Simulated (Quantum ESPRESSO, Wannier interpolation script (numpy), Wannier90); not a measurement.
# Spin Hall response of 1T TaS2 monolayer, part 2 of 3

Wanted: a Wannier model of 1T TaS2 monolayer with spin–orbit coupling and its spin Hall conductivity.

Quantum ESPRESSO and Wannier90; PBE, plane waves, spinors with spin–orbit coupling; Wannier interpolation.

So far. Step 3 (Relaxation): Over 8 geometries the lattice constant goes from 3.395 to 3.378 Å and the thickness between the outer atoms from 3.04 to 3.07 Å; the total force ends at 0.0037 eV/Å. Step 4 (SCF on spinors): The run, held to time reversal, converged; its Fermi energy lies at 0.57 eV on this program's zero.

### 8. Wannier90

Level of this step: PBE plane-wave DFT on spinors with spin-orbit coupling, PseudoDojo norm-conserving fully relativistic potentials; Wannier functions (Wannier90).

The subspace is chosen for smoothness across the zone with the frozen states kept; with no localisation steps the functions are the projections of the trial orbitals on that subspace.

w.win

```
num_wann = 28
num_bands = 94
exclude_bands = 1-8
dis_win_max = 21.4
dis_froz_max = 3.57
dis_num_iter = 40
dis_conv_tol = 1e-7
dis_mix_ratio = 0.8
num_iter = 0
conv_tol = 1e-6
conv_window = 4
num_print_cycles = 50
guiding_centres = true
spinors = true
spn_formatted = true
write_u_matrices = true
begin projections
f=0.000000,0.000000,0.500000:s;d
f=0.333333,0.666667,0.594837:s;p
f=0.666667,0.333333,0.405163:s;p
end projections
begin unit_cell_cart
ang
 3.37838872 0.00000000 0.00000000
 -1.68919436 2.92577045 0.00000000
 0.00000000 0.00000000 16.17000000
end unit_cell_cart
begin atoms_frac
Ta 0.00000000 0.00000000 0.50000000
S 0.33333333 0.66666667 0.59483726
S 0.66666667 0.33333333 0.40516274
end atoms_frac
mp_grid = 5 5 1
begin kpoints
 0.0000000000 0.0000000000 0.0000000000
 0.0000000000 0.2000000000 0.0000000000
 0.0000000000 0.4000000000 0.0000000000
 ... (the rest of the uniform mesh)
end kpoints
```

Started as:

```bash
> OMP_NUM_THREADS=1 mpirun -n 4 wannier90.x w > wannier90.out
```

The program printed:

```text
[excerpt: banners, tables of k-points and intermediate centres left out]
                                    SYSTEM
                                    ------
                              Lattice Vectors (Ang)
                    a_1     3.378389   0.000000   0.000000
                    a_2    -1.689194   2.925770   0.000000
                    a_3     0.000000   0.000000  16.170000
                   Unit Cell Volume:     159.83058  (Ang^3)
                        Reciprocal-Space Vectors (Ang^-1)
                    b_1     1.859817   1.073766  -0.000000
                    b_2     0.000000   2.147532   0.000000
                    b_3     0.000000  -0.000000   0.388571
 *----------------------------------------------------------------------------*
 |   Site       Fractional Coordinate          Cartesian Coordinate (Ang)     |
 +----------------------------------------------------------------------------+
 | ta   1   0.00000   0.00000   0.50000   |    0.00000   0.00000   8.08500    |
 | s    1   0.33333   0.66667   0.59484   |   -0.00000   1.95051   9.61852    |
 | s    2   0.66667   0.33333   0.40516   |    1.68919   0.97526   6.55148    |
 *----------------------------------------------------------------------------*
                                ------------
[... cut ...]
  WF centre and spread   10  ( -0.000000,  0.000000,  8.085000 )     1.67839691
  WF centre and spread   11  (  0.000000, -0.000000,  8.085000 )     1.67839624
  WF centre and spread   12  ( -0.000000, -0.000000,  8.085000 )     1.67839624
  WF centre and spread   13  ( -0.000016,  1.950523,  9.603966 )     1.01066026
  WF centre and spread   14  ( -0.000016,  1.950523,  9.603966 )     1.01066026
  WF centre and spread   15  ( -0.000000,  1.950514,  9.647963 )     1.47756450
  WF centre and spread   16  ( -0.000000,  1.950514,  9.647963 )     1.47756451
  WF centre and spread   17  (  0.000015,  1.968324,  9.573227 )     1.43756946
  WF centre and spread   18  (  0.000015,  1.968324,  9.573227 )     1.43756946
  WF centre and spread   19  ( -0.000000,  1.932203,  9.573226 )     1.43758181
  WF centre and spread   20  ( -0.000000,  1.932203,  9.573226 )     1.43758182
  WF centre and spread   21  (  1.689210,  0.975248,  6.566034 )     1.01066028
  WF centre and spread   22  (  1.689210,  0.975248,  6.566034 )     1.01066028
  WF centre and spread   23  (  1.689195,  0.975257,  6.522037 )     1.47756452
  WF centre and spread   24  (  1.689195,  0.975257,  6.522037 )     1.47756452
  WF centre and spread   25  (  1.689179,  0.957447,  6.596773 )     1.43756949
  WF centre and spread   26  (  1.689179,  0.957447,  6.596773 )     1.43756949
  WF centre and spread   27  (  1.689195,  0.993567,  6.596774 )     1.43758184
  WF centre and spread   28  (  1.689195,  0.993567,  6.596774 )     1.43758183
  Sum of centres and spreads ( 13.513555, 23.406164,226.380000 )    42.47631243
         Spreads (Ang^2)       Omega I      =    33.011121313
        ================       Omega D      =     0.027601746
                               Omega OD     =     9.437589398
    Final Spread (Ang^2)       Omega Total  =    42.476312457
 Writing checkpoint file w.chk... done
 *---------------------------------------------------------------------------*
 |                               PLOTTING                                    |
 *---------------------------------------------------------------------------*
 *===========================================================================*
 *===========================================================================*
 All done: wannier90 exiting
```

Wannier90's subspace iteration was stopped at its cap, which is common practice; the check of the interpolation is the first test of the model.

Read from the output:

```yaml
gauge_invariant_spread: 33.01 Å²
diagonal_spread: 0.02760 Å²
off_diagonal_spread: 9.438 Å²
total_spread: 42.48 Å²
```

### 9. Check of the interpolation

Before any sum the model is held against the path.

w.win

```
(the same file with)
geninterp = true
```

Started as:

```bash
> OMP_NUM_THREADS=1 postw90.x w > geninterp.out
```

The program printed:

```text
[excerpt: banners, tables of k-points and intermediate centres left out]
                                    SYSTEM
                                    ------
                              Lattice Vectors (Ang)
                    a_1     3.378389   0.000000   0.000000
                    a_2    -1.689194   2.925770   0.000000
                    a_3     0.000000   0.000000  16.170000
                   Unit Cell Volume:     159.83058  (Ang^3)
                        Reciprocal-Space Vectors (Ang^-1)
                    b_1     1.859817   1.073766  -0.000000
                    b_2     0.000000   2.147532   0.000000
                    b_3     0.000000  -0.000000   0.388571
 *----------------------------------------------------------------------------*
 |   Site       Fractional Coordinate          Cartesian Coordinate (Ang)     |
 +----------------------------------------------------------------------------+
 | ta   1   0.00000   0.00000   0.50000   |    0.00000   0.00000   8.08500    |
 | s    1   0.33333   0.66667   0.59484   |   -0.00000   1.95051   9.61852    |
 | s    2   0.66667   0.33333   0.40516   |    1.68919   0.97526   6.55148    |
 *----------------------------------------------------------------------------*
 *-------------------------------- POSTW90 -----------------------------------*
 |  Number of Wannier Functions               :                28             |
 |  Number of electrons per state             :                 1             |
 |  Scissor shift applied to conduction bands :             0.000             |
 |  Number of valence bands                   :       not defined             |
 |  Fermi energy (eV)                         :             0.000             |
 |  Output verbosity (1=low, 5=high)          :                 1             |
[... cut ...]
 *----------------------------------------------------------------------------*
 *----------------------------------------------------------------------------*
 *------------------------Generic Band Interpolation--------------------------*
 |  Compute Properties at given k-points      :                 T             |
 |  Calculate band gradients                  :                 F             |
 |  Write data into a single file             :                 T             |
 *----------------------------------------------------------------------------*
 *---------------------------------- K-MESH ----------------------------------*
 +----------------------------------------------------------------------------+
 |                    Distance to Nearest-Neighbour Shells                    |
 |                    ------------------------------------                    |
 |          Shell             Distance (Ang^-1)          Multiplicity         |
 |          -----             -----------------          ------------         |
 +----------------------------------------------------------------------------+
 | The b-vectors are chosen automatically                                     |
 | The following shells are used:                       1,  2                 |
 +----------------------------------------------------------------------------+
 |                        Shell   # Nearest-Neighbours                        |
 |                        -----   --------------------                        |
 |                          1               2                                 |
 |                          2               6                                 |
 +----------------------------------------------------------------------------+
 | Completeness relation is fully satisfied [Eq. (B1), PRB 56, 12847 (1997)]  |
 +----------------------------------------------------------------------------+
 |                  b_k Vectors (Ang^-1) and Weights (Ang^2)                  |
 |                  ----------------------------------------                  |
 |            No.         b_k(x)      b_k(y)      b_k(z)        w_b           |
 |            ---        --------------------------------     --------        |
 +----------------------------------------------------------------------------+
 |                           b_k Directions (Ang^-1)                          |
 |                           -----------------------                          |
 |            No.           x           y           z                         |
 |            ---        --------------------------------                     |
 +----------------------------------------------------------------------------+
 Reading restart information from file w.chk :
 written on   at 00:13:55 ... done
 *---------------------------------------------------------------------------*
 |                      Generic Band Interpolation routines                  |
 *---------------------------------------------------------------------------*
 |                                All done.                                  |
 *---------------------------------------------------------------------------*
 *===========================================================================*
 *===========================================================================*
 All done: postw90 exiting
```

Hardware: 1 MPI rank.

Wannier model against the run's bands. Electronic bands along the path, in eV, zero at the Fermi level; # counts the bands kept:

```csv
point,#11,#12,#13,#14,#15,#16,#17,#18
Γ,-0.74,-0.74,0.01,0.01,0.10,0.10,0.51,0.51
M,-1.94,-1.94,-1.09,-1.09,2.23,2.23,2.66,2.66
K,-3.41,-3.41,1.40,1.40,1.55,1.55,1.87,1.87
Γ,-0.74,-0.74,0.01,0.01,0.10,0.10,0.51,0.51
```

The same for DFT:

```
point    #11    #12    #13    #14   #15   #16   #17   #18
    Γ  -0.74  -0.74   0.01   0.01  0.10  0.10  0.51  0.51
    M  -1.99  -1.99  -1.08  -1.08  2.35  2.35  3.00  3.00
    K  -3.40  -3.40   1.29   1.29  1.48  1.48  1.78  1.78
    Γ  -0.74  -0.74   0.01   0.01  0.10  0.10  0.51  0.51
```

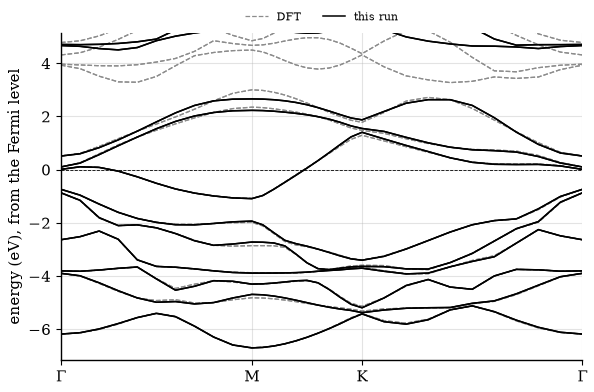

Electronic bands along the path; dashed: DFT.

Read from the output:

* miss along the path near the Fermi energy, r.m.s.: 0.0311 eV
* miss along the path near the Fermi energy, largest: 0.112 eV

### 10. Interpolation on dense meshes

Now the model is summed over the zone. Several meshes show the convergence; the finer ones use the symmetry of the state to skip equivalent points.

A script takes Wannier90's subspace and gauge as they are, with no iterations of its own, and reads the exact spin matrices. Pairs of states closer than 0.02 eV are damped in the spin and orbital sums (the key broadening serves the optics alone). Meshes are rounded to multiples of the Wannier mesh, and the results are averaged over the point group, which imposes its zeros and equalities. The cell holds 16.2 Å along the normal, vacuum included. Logs give S/cm of that cell; tables and results give the sheet's conductance, and components with a current or field along the normal have no meaning.

berry.in

```
seed = w
model = wannier90
reduce_mesh = true
fermi_energy = 0.56616
temperature = 100
threads = 4
electrons = 17
meshes = 55 55 1  120 120 1  180 180 1
outer_window = -14.31 21.4
frozen_window = -14.31 3.57
broadening = 0.05
```

Started as:

```bash
> python berry.py berry.in
```

The program printed:

```text
Wannier interpolation of Berry-phase quantities

 bands 94, functions 28, k-points 25 (5 5 1), neighbours 8
 states in the outer window: 74 to 92; frozen: 22 to 22
 subspace: Omega_I = 33.0111 A^2 [...]; least singular value of the projections 2.69e-01; [...]; share on the trial orbitals 0.9685
 total spread 42.4763 A^2
   n      centre (A)                     spread (A^2)
   1    0.0000    0.0000    8.0850     2.6486
   2    0.0000    0.0000    8.0850     2.6486
   3    0.0000    0.0000    8.0850     1.9058
   4    0.0000    0.0000    8.0850     1.9058
   5    0.0000    0.0000    8.0850     1.3001
   6    0.0000    0.0000    8.0850     1.3001
[...]
sums are averaged over 24 operations of the point group (12 with time reversal)
 Fermi level of the model for 17 electrons at 100 K: 0.5527 eV (-13 meV from the typed one)
 model ready after 1 s

 anomalous Hall conductivity at the Fermi level (S/cm)
   mesh            T = 0: yz          zx          xy    |  T: yz          zx          xy       seconds   points summed
   55   55    1          0.0         0.0         0.0  |         0.0         0.0         0.0       1.1      3025
  120  120    1          0.0         0.0         0.0  |         0.0         0.0         0.0       0.6      1525
  180  180    1          0.0         0.0         0.0  |         0.0         0.0         0.0       1.2      3175
 mesh 55 55 1: spin Hall z:xy x:yz y:zx     -21.6      -9.7     -10.0; orbital      26.2      48.7      39.9; Nernst   0.000   0.000   0.000
 mesh 120 120 1: spin Hall z:xy x:yz y:zx     -21.6      -9.7     -10.0; orbital      26.1      48.7      40.2; Nernst   0.000   0.000   0.000
 mesh 180 180 1: spin Hall z:xy x:yz y:zx     -21.6      -9.7     -10.0; orbital      26.2      48.7      40.6; Nernst   0.000   0.000   0.000
 largest part removed by the averaging on the shifted mesh 55 55 1 (noise of model and mesh): ahc 0, shc 0, ohc 1

 at the Fermi level, T = 100 K: states below 17.001, density of states 1.506 /eV a cell
[...]
plasma energies xx yy zz (eV):    3.351    3.351    0.000
[...]
spin Hall conductivity ((hbar/e) S/cm); rows current, columns field
   x        -1.8        0.0        0.0
             0.0        1.8       -9.7
             0.0       10.0        0.0
   y         0.0        1.8        9.7
             1.8        0.0        0.0
           -10.0        0.0        0.0
   z         0.0      -21.6        0.0
            21.6        0.0        0.0
             0.0        0.0        0.0
 orbital (atom-centred) Hall conductivity ((hbar/e) S/cm); rows current, columns field
   x      -102.7        0.0        0.0
             0.0      102.7       48.7
             0.0      -40.6        0.0
   y         0.0      102.7      -48.7
           102.7        0.0        0.0
            40.6        0.0        0.0
   z         0.0       26.2        0.0
           -26.2        0.0        0.0
             0.0        0.0        0.0
[...]
done after 4 s
```

Run time: 4.3 s. Hardware: 4 threads; peak memory 0.19 GiB; 13 s of CPU time.

The model follows the run's bands within 1.5 eV of the Fermi energy to 31 meV r.m.s. and 112 meV at worst, inside the 50 and 400 meV that were set as limits.

On the meshes from coarse to fine the spin Hall component z:xy at 100 K reads -0.090, -0.090 and -0.090 (hbar/e) e²/h. The value is small.

T = 100 K, mesh [180, 180, 1]. Table of spin Hall conductivity, z:xy by shift of the Fermi energy, zero at the neutral filling:

```csv
shift of the Fermi energy (eV),"spin Hall conductivity, z:xy ((hbar/e) e²/h)"
-1.50,0.149
-1.25,0.202
-1.00,0.266
-0.75,-0.06
-0.50,-0.063
-0.25,-0.071
0.00,-0.0900
0.25,-0.122
0.50,-0.162
0.75,-0.304
1.00,-0.309
1.25,-0.318
1.50,0.078
```

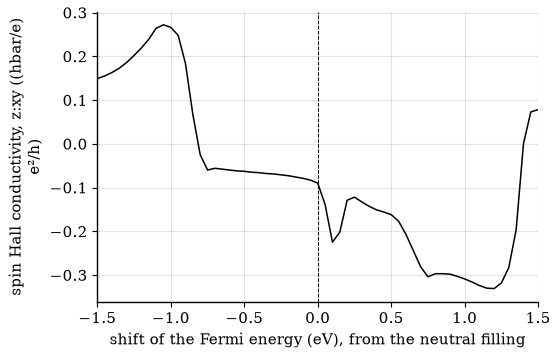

Spin Hall conductivity, z:xy, plotted against shift of the Fermi energy.

(Continued in part 3 of 3.)

[Logs and program files are shortened in this print: banners, set-up blocks, solver, clock and traceback lines can be left out without a mark of their own.]

[Logs are printed without paths, hosts, clocks, repeated set-up lines and the standing remarks that a program may print on its own settings, such as how far it seeks lower states.]

[Hosts, paths, dates, database ids (printed as entryN), source tags and the programs' standing remarks are cut or masked in the printed files.]

[Where a cell is said to come from a database of computed structures, the database is the Materials Project.]

[Lattice constants of own cells that a recipe calls measured were typed without a cited source.]

[This study's Quantum ESPRESSO runs used version 7.5.]
